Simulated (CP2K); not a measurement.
# Dimethyl sulfoxide: bond lengths and angles

Dimethyl sulfoxide (C₂H₆OS), its geometry optimised with PBE in CP2K. Hydrogen atoms carry no label.

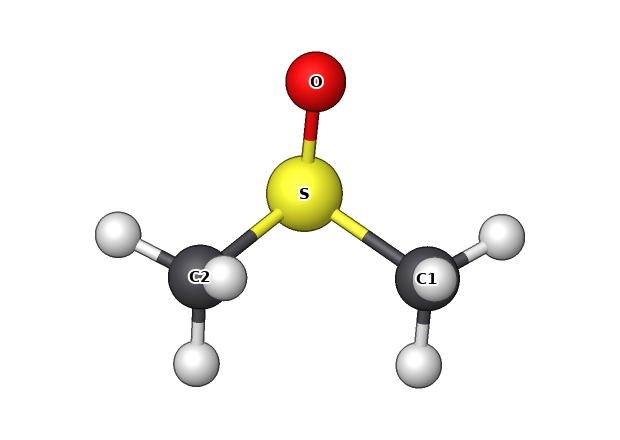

The atoms other than hydrogen don't lie in one plane. Among the bonds without hydrogen the shortest is an S–O bond with 1.499 Å, the longest an S–C bond with 1.825 Å.

```
bond  length (Å)
C1–S       1.824
S–C2       1.825
 S–O       1.499
```

| angle | degrees |
| --- | --- |
| C1–S–C2 | 95.9 |
| C1–S–O | 106.7 |
| C2–S–O | 106.9 |

Measured cost: 1.7 min on 4 threads of Arm Neoverse V1, shared host (CP2K, relaxation, PBE, C2H6OS, 10 atoms, basis TZV2P-MOLOPT).
